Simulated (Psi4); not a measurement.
## BH2Cl: single-point calculation

System: BH2Cl, SMILES [H]B([H])Cl.
Method: MP2.5/def2-SVP, RHF, DKH2 (Psi4 1.11).

The geometry comes from this level: GFN2-xTB.

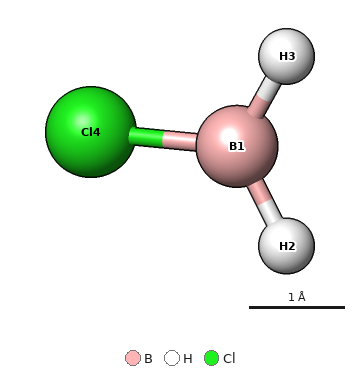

*The structure (ball-and-stick view, seen at a tilt; atoms are numbered from 1 in the order of the input).*

Bond lengths as drawn: B–Cl 1.67 Å and B–H 1.17 Å.

Key numbers

- outcome: converged
- total energy: −486.677565 hartree
- SCF energy: −486.432448 hartree
- MP2 energy: −486.665917 hartree
- correlation energy: −0.245117 hartree
- basis functions: 42
- HOMO of the SCF reference: −11.79 eV
- LUMO of the SCF reference: 2.27 eV
- hardware: 1 thread of Intel Xeon (Granite Rapids), 128 GiB of memory available, shared host
- wall time: 1.8 s
- peak memory: 0.21 GiB

Settings noted for this run: scf_initial_accelerator set to adiis; guess set to core.

The input (input.json)
```
{
 "schema_name": "qcschema_input",
 "schema_version": 1,
 "molecule": {
  "schema_name": "qcschema_molecule",
  "schema_version": 2,
  "symbols": ["B", "H", "H", "Cl"],
  "geometry": [0.13097692, 0.21622246, -0.00077479, 2.34343047, 0.13364143, 0.02936634, -0.96778544, 2.13839519, -0.03581031, -1.50664084, -2.48827798, 0.00723765],
  "molecular_charge": 0,
  "molecular_multiplicity": 1
 },
 "driver": "energy",
 "model": {
  "method": "mp2.5",
  "basis": "def2-SVP"
 },
 "keywords": {
  "scf_type": "direct",
  "mp_type": "conv",
  "scf_initial_accelerator": "adiis",
  "guess": "core",
  "maxiter": 80,
  "relativistic": "dkh",
  "dkh_order": 2
 }
}
```

Launch command:
```bash
psi4 --qcschema input.json -n 1 --memory 1600MB
```

What the program printed
```
Psi4 1.11 release

Relativistic analytic gradients are not implemented yet, re-routing to finite differences.

   => Loading Basis Set <=

    Name: DEF2-SVP
    Role: ORBITAL
    Keyword: BASIS

         ---------------------------------------------------------
                                   SCF
                              RHF Reference
                        1 Threads,   1525 MiB Core
         ---------------------------------------------------------

  ==> Geometry <==

    Molecular point group: c1
    Full point group: C1

    Geometry (in Bohr), charge = 0, multiplicity = 1:

       Center              X                  Y                   Z               Mass
    ------------   -----------------  -----------------  -----------------  -----------------
         B            1.169801075482     1.931901104716    -0.005735180351    11.009305360000
         H            3.382254625482     1.849320074716     0.024405949649     1.007825032230
         H            0.071038715482     3.854073834716    -0.040770700351     1.007825032230
         CL          -0.467816684518    -0.772599335284     0.002277259649    34.968852682000

  Running in c1 symmetry.

  Rotational constants: A =      7.97098  B =      0.56218  C =      0.52514 [cm^-1]
  Rotational constants: A = 238963.97110  B =  16853.70685  C =  15743.35580 [MHz]
  Nuclear repulsion =   38.958045599719050

  Charge       = 0
  Multiplicity = 1
  Electrons    = 24
  Nalpha       = 12
  Nbeta        = 12

  ==> Algorithm <==

  SCF Algorithm Type is DIRECT.
  DIIS enabled.
  MOM disabled.
  Fractional occupation disabled.
  Guess Type is CORE.
  Energy threshold   = 1.00e-08
  Density threshold  = 1.00e-08
  Integral threshold = 1.00e-12

  ==> Primary Basis <==

  Basis Set: DEF2-SVP
    Blend: DEF2-SVP
    Number of shells: 20
    Number of basis functions: 42
    Number of Cartesian functions: 44
    Spherical Harmonics?: true
    Max angular momentum: 2

   => Loading Basis Set <=

    Name: (DEF2-SVP AUX)
    Role: JKFIT
    Keyword: DF_BASIS_SCF

   => Loading Basis Set <=

    Name: (DEF2-SVP AUX)
    Role: DECON
    Keyword: BASIS_RELATIVISTIC

  Starting with a DF guess...

  ==> Integral Setup <==

  DFHelper Memory: AOs need 0.004 GiB; user supplied 1.118 GiB.
  SCF_SUBTYPE=INCORE selected. In-core MEM_DF algorithm will be used.
  Using in-core AOs.

  ==> MemDFJK: Density-Fitted J/K Matrices <==

    J tasked:                   Yes
    K tasked:                   Yes
    wK tasked:                   No
    Memory [MiB]:              1144
    Algorithm:                 Core
    Schwarz Cutoff:           1E-12
    Mask sparsity (%):       0.0000
    Fitting Condition:        1E-10

   => Auxiliary Basis Set <=

  Basis Set: (DEF2-SVP AUX)
    Blend: DEF2-UNIVERSAL-JKFIT
    Number of shells: 75
    Number of basis functions: 239
    Number of Cartesian functions: 284
    Spherical Harmonics?: true
    Max angular momentum: 4

    Computing 2-order Douglas-Kroll-Hess integrals.
    Adding Douglas-Kroll-Hess corrections to the potential integrals.
  Minimum eigenvalue in the overlap matrix is 1.7590928235E-02.
  Reciprocal condition number of the overlap matrix is 4.2965713137E-03.
    Using symmetric orthogonalization.

  ==> Pre-Iterations <==

  SCF Guess: Core (One-Electron) Hamiltonian.

   -------------------------------------------------------
    Irrep   Nso     Nmo     Nalpha   Nbeta   Ndocc  Nsocc
   -------------------------------------------------------
     A         42      42      12      12      12       0
   -------------------------------------------------------
    Total      42      42      12      12      12       0
   -------------------------------------------------------

  ==> Iterations <==

                           Total Energy        Delta E     RMS |[F,P]|

   @DF-RHF iter   1:  -468.40818629695838   -4.68408e+02   6.59942e-02 DIIS/ADIIS
   @DF-RHF iter   2:  -468.67186861350615   -2.63682e-01   7.14502e-02 DIIS/ADIIS
   @DF-RHF iter   3:  -486.29091829119784   -1.76190e+01   1.01396e-02 DIIS/ADIIS
   @DF-RHF iter   4:  -486.42141062876232   -1.30492e-01   2.61577e-03 DIIS/ADIIS
   @DF-RHF iter   5:  -486.43144143961632   -1.00308e-02   7.87559e-04 DIIS/ADIIS
   @DF-RHF iter   6:  -486.43241198566841   -9.70546e-04   9.55260e-05 DIIS
   @DF-RHF iter   7:  -486.43242601901949   -1.40334e-05   2.74035e-05 DIIS
   @DF-RHF iter   8:  -486.43242737629942   -1.35728e-06   1.06024e-05 DIIS
   @DF-RHF iter   9:  -486.43242755979099   -1.83492e-07   1.89527e-06 DIIS
   @DF-RHF iter  10:  -486.43242757209077   -1.22998e-08   4.80920e-07 DIIS
   @DF-RHF iter  11:  -486.43242757288027   -7.89498e-10   1.11995e-07 DIIS
   @DF-RHF iter  12:  -486.43242757290898   -2.87059e-11   1.13187e-08 DIIS
   @DF-RHF iter  13:  -486.43242757290818    7.95808e-13   1.95925e-09 DIIS

  DF guess converged.

  ==> DirectJK: Integral-Direct J/K Matrices <==

    J tasked:                  Yes
    K tasked:                  Yes
    wK tasked:                  No
    Integrals threads:           1
    Screening Type:           CSAM
    Screening Cutoff:        1E-12
    Incremental Fock:           No

   @RHF iter  14:  -486.43244817761382   -4.86432e+02   1.90897e-06 DIIS
   @RHF iter  15:  -486.43244818075055   -3.13673e-09   3.83577e-07 DIIS
   @RHF iter  16:  -486.43244818090875   -1.58195e-10   1.14308e-07 DIIS
   @RHF iter  17:  -486.43244818092506   -1.63141e-11   2.22341e-08 DIIS
   @RHF iter  18:  -486.43244818092523   -1.70530e-13   6.90103e-09 DIIS
  Energy and wave function converged.

  ==> Post-Iterations <==

    Orbital Energies [Eh]
    ---------------------

    Doubly Occupied:

       1A   -105.188570     2A    -10.643794     3A     -8.058716
       4A     -8.056557     5A     -8.055675     6A     -7.660520
       7A     -1.133203     8A     -0.702430     9A     -0.570429
      10A     -0.551326    11A     -0.493462    12A     -0.433128

    Virtual:

      13A      0.083416    14A      0.236754    15A      0.261874
      16A      0.317422    17A      0.324285    18A      0.393403
      19A      0.455672    20A      0.477167    21A      0.766807
      22A      0.813427    23A      0.876409    24A      0.903457
      25A      0.990038    26A      1.015467    27A      1.017903
      28A      1.124509    29A      1.160026    30A      1.170370
      31A      1.305327    32A      1.505053    33A      1.553713
      34A      1.594325    35A      1.613299    36A      1.842503
      37A      2.008520    38A      2.143864    39A      2.174555
      40A      2.431446    41A      2.908256    42A      2.951153

    Final Occupation by Irrep:
              A
    DOCC [    12 ]
    NA   [    12 ]
    NB   [    12 ]

  @RHF Final Energy:  -486.43244818092523

   => Energetics <=

    Nuclear Repulsion Energy =             38.9580455997190498
    One-Electron Energy =                -747.6853685027355141
    Two-Electron Energy =                 222.2948747220912082
    Total Energy =                       -486.4324481809252347

Computation Completed

Properties will be evaluated at   0.000000,   0.000000,   0.000000 [a0]

Properties computed using the SCF density matrix

 Multipole Moments:

 ------------------------------------------------------------------------------------
     Multipole            Electronic (a.u.)      Nuclear  (a.u.)        Total (a.u.)
 ------------------------------------------------------------------------------------

 L = 1.  Multiply by 2.5417464519 to convert [e a0] to [Debye]
 Dipole X            :         -1.2467913            1.3494151            0.1026238
 Dipole Y            :         -2.0593152            2.2287107            0.1693955
 Dipole Z            :          0.0057330           -0.0063272           -0.0005942
 Magnitude           :                                                    0.1980577

 ------------------------------------------------------------------------------------

	total time  =          1 seconds =       0.02 minutes
   => Loading Basis Set <=

    Name: (DEF2-SVP AUX)
    Role: DECON
    Keyword: BASIS_RELATIVISTIC

 MINTS: Wrapper to libmints.

   Calculation information:
      Number of threads:                 1
      Number of atoms:                   4
      Number of AO shells:              20
      Number of SO shells:              20
      Number of primitives:             40
      Number of atomic orbitals:        44
      Number of basis functions:        42

      Number of irreps:                  1
      Integral cutoff                 1.00e-12
      Number of functions per irrep: [  42 ]

 OEINTS: Overlap, kinetic, potential, dipole, and quadrupole integrals
         stored in file 35.

      Computing two-electron integrals...done
      Computed 388173 non-zero two-electron integrals.
        Stored in file 33.

  Module OCC Options:
  ----------------------------------------------------------------------------
  ACTIVE                        => (empty)
  BASIS_RELATIVISTIC            => (empty)
  BENCH                         => (empty)
  CACHELEVEL                    => (empty)
  CCL_ENERGY                    => (empty)
  CC_MAXITER                    => (empty)
  CC_TYPE                       => (empty)
  CEPA_OS_SCALE                 => (empty)
  CEPA_SOS_SCALE                => (empty)
  CEPA_SS_SCALE                 => (empty)
  CEPA_TYPE                     => (empty)
  CI_TYPE                       => (empty)
  CUBEPROP_BASIS_FUNCTIONS      => (empty)
  CUBEPROP_FILEPATH             => (empty)
  CUBEPROP_ISOCONTOUR_THRESHOLD => (empty)
  CUBEPROP_ORBITALS             => (empty)
  CUBEPROP_TASKS                => (empty)
  CUBIC_BASIS_TOLERANCE         => (empty)
  CUBIC_BLOCK_MAX_POINTS        => (empty)
  CUBIC_GRID_OVERAGE            => (empty)
  CUBIC_GRID_SPACING            => (empty)
  CUTOFF                        => (empty)
  DDX                           => (empty)
  DEBUG                         => (empty)
  DERTYPE                       => (empty)
  DF_BASIS_CC                   => (empty)
  DIE_IF_NOT_CONVERGED          => (empty)
  DIIS_MAX_VECS                 => (empty)
  DIIS_MIN_VECS                 => (empty)
  DKH_ORDER                     => 2               !
  DOCC                          => (empty)
  DO_DIIS                       => (empty)
  DO_LEVEL_SHIFT                => (empty)
  DO_SCS                        => (empty)
  DO_SOS                        => (empty)
  E3_SCALE                      => (empty)
  EA_POLES                      => (empty)
  EKT_EA                        => (empty)
  EKT_IP                        => (empty)
  EP_EA_POLES                   => (empty)
  EP_IP_POLES                   => (empty)
  EP_MAXITER                    => (empty)
  EXTERNAL_POTENTIAL_SYMMETRY   => (empty)
  E_CONVERGENCE                 => 1e-06           !
  FREEZE_CORE                   => (empty)
  FREEZE_CORE_POLICY            => (empty)
  FROZEN_DOCC                   => (empty)
  FROZEN_UOCC                   => (empty)
  INTEGRAL_PACKAGE              => (empty)
  IP_POLES                      => (empty)
  LEVEL_SHIFT                   => (empty)
  LITERAL_CFOUR                 => (empty)
  LS_THC_BASIS_TOLERANCE        => (empty)
  LS_THC_DF                     => (empty)
  LS_THC_PRUNING_SCHEME         => (empty)
  LS_THC_RADIAL_POINTS          => (empty)
  LS_THC_SPHERICAL_POINTS       => (empty)
  LS_THC_S_EPSILON              => (empty)
  LS_THC_WEIGHTS_TOLERANCE      => (empty)
  MAT_NUM_COLUMN_PRINT          => (empty)
  MAX_MOGRAD_CONVERGENCE        => (empty)
  MAX_RADIAL_MOMENT             => (empty)
  MBIS_D_CONVERGENCE            => (empty)
  MBIS_MAXITER                  => (empty)
  MBIS_PRUNING_SCHEME           => (empty)
  MBIS_RADIAL_POINTS            => (empty)
  MBIS_SPHERICAL_POINTS         => (empty)
  MOGRAD_DAMPING                => (empty)
  MOLDEN_WITH_VIRTUAL           => (empty)
  MO_MAXITER                    => (empty)
  MO_READ                       => (empty)
  MO_STEP_MAX                   => (empty)
  MO_WRITE                      => (empty)
  MP2_OS_SCALE                  => (empty)
  MP2_SOS_SCALE                 => (empty)
  MP2_SOS_SCALE2                => (empty)
  MP2_SS_SCALE                  => (empty)
  MP2_TYPE                      => (empty)
  MP_TYPE                       => CONV            !
  NAT_ORBS                      => (empty)
  NUM_FROZEN_DOCC               => (empty)
  NUM_FROZEN_UOCC               => (empty)
  NUM_GPUS                      => (empty)
  OCC_ORBS_PRINT                => (empty)
  OEPROP                        => (empty)
  OPT_METHOD                    => (empty)
  ORBITAL_OPTIMIZER_PACKAGE     => (empty)
  ORB_OPT                       => FALSE           !
  ORB_RESP_SOLVER               => (empty)
  ORTH_TYPE                     => (empty)
  OS_SCALE                      => (empty)
  PARENT_SYMMETRY               => (empty)
  PCG_BETA_TYPE                 => (empty)
  PCG_CONVERGENCE               => (empty)
  PCG_MAXITER                   => (empty)
  PCM                           => (empty)
  PE                            => (empty)
  PRINT                         => (empty)
  PRINT_NOONS                   => (empty)
  PROPERTIES                    => (empty)
  PROPERTIES_ORIGIN             => (empty)
  PUREAM                        => (empty)
  QC_MODULE                     => (empty)
  RAS1                          => (empty)
  RAS2                          => (empty)
  RAS3                          => (empty)
  RAS4                          => (empty)
  RELATIVISTIC                  => DKH             !
  RELAXED                       => (empty)
  REMP_A                        => (empty)
  RESTRICTED_DOCC               => (empty)
  RESTRICTED_UOCC               => (empty)
  RMS_MOGRAD_CONVERGENCE        => (empty)
  R_CONVERGENCE                 => (empty)
  SCF_TYPE                      => DIRECT          !
  SCREENING                     => (empty)
  SCS_TYPE                      => (empty)
  SOCC                          => (empty)
  SOS_TYPE                      => (empty)
  SPIN_SCALE_TYPE               => NONE            !
  SS_SCALE                      => (empty)
  SYMMETRIZE                    => (empty)
  TPDM_ABCD_TYPE                => (empty)
  WFN                           => (empty)
  WFN_TYPE                      => OMP2.5          !
  WRITER_FILE_LABEL             => (empty)
  ZORA_BASIS_TOLERANCE          => (empty)
  ZORA_NR_DEBUG                 => (empty)
  ZORA_PRUNING_SCHEME           => (empty)
  ZORA_RADIAL_POINTS            => (empty)
  ZORA_SPHERICAL_POINTS         => (empty)

 ==============================================================================
 ==============================================================================
 ==============================================================================

                             MP2.5

 ==============================================================================
 ==============================================================================
 ==============================================================================

	MO spaces per irreps...

	IRREP   FC    OCC   VIR  FV
	==============================
	   A     0    12    30    0
	==============================

	Computing MP2 energy using SCF MOs (Canonical MP2)...
	==============================================================================
	Nuclear Repulsion Energy (a.u.)    :    38.95804559971905
	SCF Energy (a.u.)                  :  -486.43244818092523
	REF Energy (a.u.)                  :  -486.43244818092523
	Alpha-Alpha Contribution (a.u.)    :    -0.02697399807525
	Alpha-Beta Contribution (a.u.)     :    -0.17952064951494
	Beta-Beta Contribution (a.u.)      :    -0.02697399807525
	Scaled_SS Correlation Energy (a.u.):    -0.01798266538350
	Scaled_OS Correlation Energy (a.u.):    -0.21542477941792
	SCS-MP2 Total Energy (a.u.)        :  -486.66585562572658
	SOS-MP2 Total Energy (a.u.)        :  -486.66582502529462
	SCSN-MP2 Total Energy (a.u.)       :  -486.52739665415015
	SCS-MP2-VDW Total Energy (a.u.)    :  -486.68920861037964
	SOS-PI-MP2 Total Energy (a.u.)     :  -486.68377709024617
	MP2 Correlation Energy (a.u.)      :    -0.23346864566543
	MP2 Total Energy (a.u.)            :  -486.66591682659066
	==============================================================================

	Computing MP2.5 energy using SCF MOs (Canonical MP2.5)...
	==============================================================================
	Nuclear Repulsion Energy (a.u.)    :    38.95804559971905
	SCF Energy (a.u.)                  :  -486.43244818092523
	REF Energy (a.u.)                  :  -486.43244818092523
	Alpha-Alpha Contribution (a.u.)    :    -0.02697464553636
	Alpha-Beta Contribution (a.u.)     :    -0.19116766848305
	Beta-Beta Contribution (a.u.)      :    -0.02697464553636
	0.5 Energy Correction (a.u.)       :    -0.01164831389036
	MP2.5 Correlation Energy (a.u.)    :    -0.24511695955576
	MP2.5 Total Energy (a.u.)          :  -486.67756514048102
	==============================================================================

	total time  =          0 seconds =       0.00 minutes

    Psi4 run time: 0:00:00.93
```

File result.json
```
{
 "driver": "energy",
 "model": {
  "method": "mp2.5",
  "basis": "def2-SVP"
 },
 "success": true,
 "return_result": -486.677565140481,
 "properties": {
  "calcinfo_nbasis": 42,
  "calcinfo_nmo": 42,
  "calcinfo_nalpha": 12,
  "calcinfo_nbeta": 12,
  "calcinfo_natom": 4,
  "nuclear_repulsion_energy": 38.95804559971905,
  "return_energy": -486.677565140481,
  "scf_one_electron_energy": -747.6853685027355,
  "scf_two_electron_energy": 222.2948747220912,
  "scf_dipole_moment": [0.10262380138628924, 0.16939551670481467, -0.0005942430977136301],
  "scf_total_energy": -486.43244818092523,
  "scf_iterations": 18,
  "mp2_same_spin_correlation_energy": -0.05394799615049404,
  "mp2_opposite_spin_correlation_energy": -0.17952064951493538,
  "mp2_singles_energy": 0.0,
  "mp2_doubles_energy": -0.23346864566542944,
  "mp2_correlation_energy": -0.23346864566542536,
  "mp2_total_energy": -486.66591682659066
 }
}
```

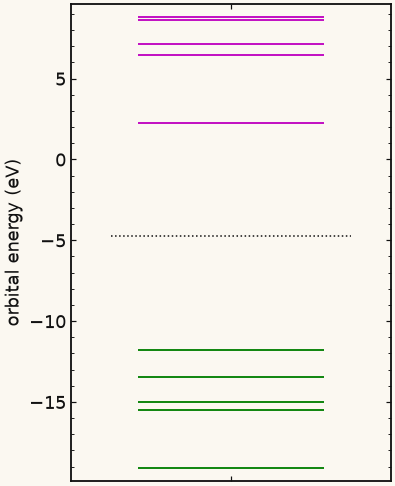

*Orbital energies near the frontier (SCF reference); the dotted line parts filled from empty levels, and levels within 0.02 eV of each other stand side by side.*

Highest filled −11.79 eV, lowest empty 2.27 eV, 14.06 eV apart.
